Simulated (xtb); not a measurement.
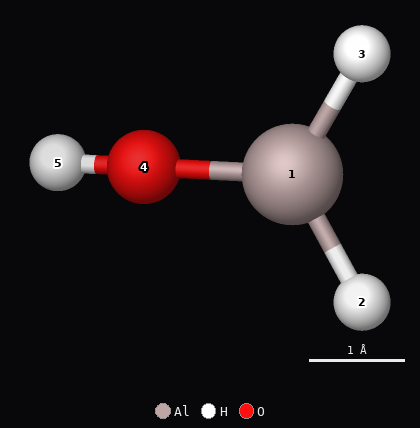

**Figure 1.** The structure (ball-and-stick view, seen at a tilt; atoms are numbered from 1 in the order of the input). Sticks mark near contacts.

Property calculation, with input and output: AlH3O (charge +1)

AlH3O (AlH2(OH)), charge +1, multiplicity 2, computed with GFN1-xTB, GBSA solvent ether (xtb 6.7.1).

The geometry is that of the parent species in another charge or spin state. The geometry comes from this level: GFN2-xTB.

## The input (mol.coord)
```
$coord
      0.513570868890      0.852493249341     -0.206490373638  al
      3.399579503679      0.788450430978     -0.418347569470  h
     -0.908996060467      3.342944411724     -0.589235502920  h
     -1.049648375923     -1.738604726439      0.428325323408  o
     -1.954505936178     -3.245283365604      0.785748122619  h
$end
```

## File .CHRG
```
1
```

## File .UHF
```
1
```

Hardware: 1 thread of Intel Xeon (Emerald Rapids), 128 GiB of memory available, shared host.

Run as:
```bash
xtb mol.coord --molden --vfukui --gfn 1 --gbsa ether > xtb.out 2> xtb.err
```

## The program's output
```
* xtb version 6.7.1
   ID    Z sym.   atoms
    1   13 al     1
    2    1 h      2, 3, 5
    3    8 o      4

           -------------------------------------------------
          |                Calculation Setup                |
           -------------------------------------------------

          program call               : xtb mol.coord --molden --vfukui --gfn 1 --gbsa ether
          coordinate file            : mol.coord
          omp threads                :                     1

           -------------------------------------------------
          |                 G F N 1 - x T B                 |
           -------------------------------------------------

      * Hamiltonian:
        H0-scaling (s, p, d)           1.850000    2.250000    2.000000
        zeta-weighting                 0.000000
      * Dispersion:
        s8                             2.400000
        a1                             0.630000
        a2                             5.000000
        s9                             0.000000
      * Repulsion:
        kExp                           1.500000
        rExp                           1.000000
      * Coulomb:
        alpha                          2.000000
        third order                    atomic
        anisotropic                    false
      * Halogen bond correction:
        rad-scale                      1.300000
        damping                        0.440000

      * Solvation model:               GBSA
        Solvent                        ether
        Parameter file                 internal GFN1-xTB/GBSA
        Dielectric constant                7.3000E+00
        Reference state                gsolv [1 M gas/solution]
        Free energy shift                  3.4615E-03 Eh       2.1722E+00 kcal/mol
        Temperature                        2.9815E+02 K
        Density                            7.1300E-01 kg/L
        Solvent mass                       7.4120E+01 g/mol
        Interaction kernel             Still
        Born radius scaling (c1)           1.5964E+00
        Born radii integrator          GBOBC
        Born offset                        2.2998E-02 a0       4.3459E-02 AA
        H-bond correction              true
        Ion screening                  false
        Surface tension                    1.0000E-05 Eh       1.5569E+01 dyn/cm
        Grid points                               230 per atom

          ...................................................
          :                      SETUP                      :
          :.................................................:
          :  # basis functions                  20          :
          :  # atomic orbitals                  19          :
          :  # shells                           11          :
          :  # electrons                        11          :
          :  # halogen bonds                     0          :
          :  max. iterations                   250          :
          :  Hamiltonian                  GFN1-xTB          :
          :  restarted?                      false          :
          :  GBSA solvation                   true          :
          :  PC potential                    false          :
          :  electronic temp.          300.0000000     K    :
          :  accuracy                    1.0000000          :
          :  -> integral cutoff          0.2500000E+02      :
          :  -> integral neglect         0.1000000E-07      :
          :  -> SCF convergence          0.1000000E-05 Eh   :
          :  -> wf. convergence          0.2000000E-04 e    :
          :  Broyden damping             0.4000000          :
          :  net charge                          1          :
          :  unpaired electrons                  1          :
          ...................................................

 iter      E             dE          RMSdq      gap      omega  full diag
   1     -7.2005265 -0.720053E+01  0.493E+00    6.84       0.0  T
   2     -7.2183256 -0.177991E-01  0.235E+00    6.57       1.0  T
   3     -7.2177688  0.556783E-03  0.148E+00    6.73       1.0  T
   4     -7.2213999 -0.363110E-02  0.870E-02    6.65       1.0  T
   5     -7.2214432 -0.432719E-04  0.149E-02    6.65       3.0  T
   6     -7.2214432  0.173893E-07  0.765E-03    6.66       5.8  T
   7     -7.2214436 -0.401507E-06  0.323E-04    6.65     138.3  T
   8     -7.2214436  0.356675E-09  0.378E-04    6.65     118.2  T
   9     -7.2214436 -0.892437E-09  0.674E-06    6.65    6636.1  T
  10     -7.2214436 -0.295763E-12  0.173E-08    6.65  100000.0  T

   *** convergence criteria satisfied after 10 iterations ***

         #    Occupation            Energy/Eh            Energy/eV
      -------------------------------------------------------------
         1        2.0000           -0.8514693             -23.1697
         2        2.0000           -0.6940365             -18.8857
         3        2.0000           -0.6245869             -16.9959
         4        2.0000           -0.6184186             -16.8280
         5        2.0000           -0.6147687             -16.7287
         6        1.0000           -0.5533169             -15.0565 (HOMO)
         7                         -0.3087515              -8.4016 (LUMO)
         8                         -0.2232241              -6.0742
         9                         -0.1816311              -4.9424
        10                         -0.1767475              -4.8095
        11                         -0.1702318              -4.6322
       ...                                ...                  ...
        19                          1.0055851              27.3634
      -------------------------------------------------------------
                  HL-Gap            0.2445655 Eh            6.6550 eV
             Fermi-level           -0.5075385 Eh          -13.8108 eV

 SCC (total)                   0 d,  0 h,  0 min,  0.002 sec
 SCC setup                      ...        0 min,  0.000 sec (  4.624%)
 Dispersion                     ...        0 min,  0.000 sec (  0.581%)
 classical contributions        ...        0 min,  0.000 sec (  0.312%)
 integral evaluation            ...        0 min,  0.001 sec ( 24.214%)
 iterations                     ...        0 min,  0.001 sec ( 34.750%)
 molecular gradient             ...        0 min,  0.001 sec ( 33.177%)
 printout                       ...        0 min,  0.000 sec (  2.092%)

         :::::::::::::::::::::::::::::::::::::::::::::::::::::
         ::                     SUMMARY                     ::
         :::::::::::::::::::::::::::::::::::::::::::::::::::::
         :: total energy              -7.174405496908 Eh    ::
         :: total w/o Gsasa/hb        -7.164358338062 Eh    ::
         :: gradient norm              0.020483289450 Eh/a0 ::
         :: HOMO-LUMO gap              6.654965622815 eV    ::
         ::.................................................::
         :: SCC energy                -7.221443585746 Eh    ::
         :: -> electrostatic           0.148670266882 Eh    ::
         :: -> Gsolv                  -0.082456857175 Eh    ::
         ::    -> Gelec               -0.072409698328 Eh    ::
         ::    -> Gsasa               -0.008129544858 Eh    ::
         ::    -> Ghb                 -0.005379159796 Eh    ::
         ::    -> Gshift               0.003461545808 Eh    ::
         :: repulsion energy           0.047702874376 Eh    ::
         :: dispersion energy         -0.000664785539 Eh    ::
         :: halogen bond corr.         0.000000000000 Eh    ::
         :: add. restraining           0.000000000000 Eh    ::
         :: total charge               1.000000000000 e     ::
         :::::::::::::::::::::::::::::::::::::::::::::::::::::

Fukui index Calculation

Run single point for reduced species

 iter      E             dE          RMSdq      gap      omega  full diag
   1     -7.7127408 -0.771274E+01  0.221E+00    6.65       0.0  T
   2     -7.7147569 -0.201611E-02  0.127E+00    6.61       1.0  T
   3     -7.7154338 -0.676949E-03  0.257E-01    6.52       1.0  T
   4     -7.7154437 -0.985977E-05  0.997E-02    6.55       1.0  T
   5     -7.7154692 -0.255004E-04  0.272E-02    6.54       1.6  T
   6     -7.7154722 -0.304818E-05  0.385E-03    6.54      11.6  T
   7     -7.7154722 -0.156342E-07  0.246E-03    6.53      18.2  T
   8     -7.7154723 -0.221406E-07  0.563E-04    6.54      79.5  T
   9     -7.7154723 -0.124190E-08  0.703E-08    6.54  100000.0  T
  10     -7.7154723 -0.355271E-14  0.483E-08    6.54  100000.0  T
     SCC iter.                  ...        0 min,  0.001 sec
     gradient                   ...        0 min,  0.001 sec

Run single point for oxidized species

 iter      E             dE          RMSdq      gap      omega  full diag
   1     -6.6050150 -0.660501E+01  0.221E+00    1.67       0.0  T
   2     -6.6071902 -0.217522E-02  0.126E+00    1.64       1.0  T
   3     -6.6061937  0.996469E-03  0.607E-01    1.60       1.0  T
   4     -6.6080290 -0.183533E-02  0.179E-01    1.60       1.0  T
   5     -6.6080170  0.119954E-04  0.665E-02    1.59       1.0  T
   6     -6.6080440 -0.269215E-04  0.280E-02    1.59       1.6  T
   7     -6.6080498 -0.578406E-05  0.267E-03    1.60      16.8  T
   8     -6.6080498 -0.271930E-07  0.138E-03    1.60      32.4  T
   9     -6.6080498 -0.160507E-07  0.336E-05    1.60    1330.7  T
  10     -6.6080498 -0.299138E-11  0.154E-05    1.60    2895.3  T
     SCC iter.                  ...        0 min,  0.000 sec
     gradient                   ...        0 min,  0.001 sec

Fukui functions:
     #        f(+)     f(-)     f(0)
     1al      0.244    0.208    0.226
     2h       0.290    0.294    0.292
     3h       0.290    0.294    0.292
     4o       0.096    0.123    0.110
     5h       0.079    0.080    0.079
           -------------------------------------------------
          |                Property Printout                |
           -------------------------------------------------

    * Orbital Energies and Occupations

         #    Occupation            Energy/Eh            Energy/eV
      -------------------------------------------------------------
         1        2.0000           -0.8514693             -23.1697
         2        2.0000           -0.6940365             -18.8857
         3        2.0000           -0.6245869             -16.9959
         4        2.0000           -0.6184186             -16.8280
         5        2.0000           -0.6147687             -16.7287
         6        1.0000           -0.5533169             -15.0565 (HOMO)
         7                         -0.3087515              -8.4016 (LUMO)
         8                         -0.2232241              -6.0742
         9                         -0.1816311              -4.9424
        10                         -0.1767475              -4.8095
        11                         -0.1702318              -4.6322
        12                         -0.1586222              -4.3163
        13                         -0.1351427              -3.6774
        14                         -0.0962463              -2.6190
        15                         -0.0957487              -2.6055
        16                          0.0630546               1.7158
        17                          0.3727030              10.1418
       ...                                ...                  ...
        19                          1.0055851              27.3634
      -------------------------------------------------------------
                  HL-Gap            0.2445655 Eh            6.6550 eV
             Fermi-level           -0.5075385 Eh          -13.8108 eV

  Mulliken/CM5 charges         n(s)   n(p)   n(d)
     1al    0.71534  0.55520   1.107  0.953  0.225
     2h     0.17283  0.25872   0.827  0.000  0.000
     3h     0.17269  0.25869   0.827  0.000  0.000
     4o    -0.52411 -0.71372   1.638  4.886  0.000
     5h     0.46325  0.64111   0.537  0.000  0.000

Wiberg/Mayer (AO) data.
largest (>0.10) Wiberg bond orders for each atom

 ---------------------------------------------------------------------------
     #   Z sym  total        # sym  WBO       # sym  WBO       # sym  WBO
 ---------------------------------------------------------------------------
     1  13 al   2.806 --     4 o    1.399     3 h    0.697     2 h    0.697
     2   1 h    0.876 --     1 al   0.697
     3   1 h    0.876 --     1 al   0.697
     4   8 o    2.300 --     1 al   1.399     5 h    0.754
     5   1 h    0.781 --     4 o    0.754
 ---------------------------------------------------------------------------

Topologies differ in total number of bonds
Writing topology from bond orders to xtbtopo.mol

MOs/occ written to file <molden.input>

 dipole moment from electron density (au)
     X       Y       Z
   0.4879   0.8051  -0.2011  total (Debye):    2.447

           -------------------------------------------------
          | TOTAL ENERGY               -7.174405496908 Eh   |
          | GRADIENT NORM               0.020483289450 Eh/α |
          | HOMO-LUMO GAP               6.654965622815 eV   |
           -------------------------------------------------

------------------------------------------------------------------------
------------------------------------------------------------------------
 total:
 *  cpu-time:     0 d,  0 h,  0 min,  0.011 sec
 * ratio c/w:     1.000 speedup
 SCF:
 *  cpu-time:     0 d,  0 h,  0 min,  0.003 sec
 * ratio c/w:     1.000 speedup
```

## Standard error
```
normal termination of xtb
```

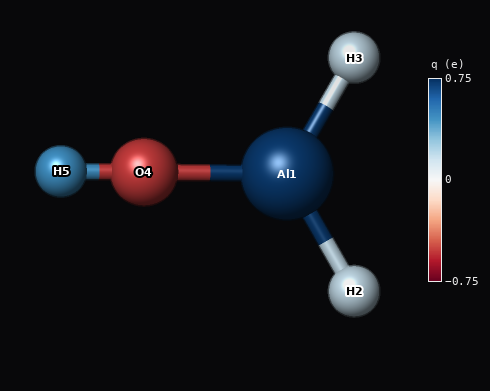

**Figure 2.** Mulliken charges, as the colour of each atom (ball-and-stick view, seen on its broad side; atoms are numbered from 1 in the order of the input). By element: Al +0.72, H +0.17 to +0.46 and O −0.52 e.

## Results in brief

| quantity | value |
| --- | --- |
| outcome | converged |
| electrons treated | 11 |
| total energy | −7.174405 hartree |
| dispersion energy | −0.000665 hartree |
| solvation energy | −0.082457 hartree |
| basis functions | 20 |
| peak memory | 0.07 GiB |
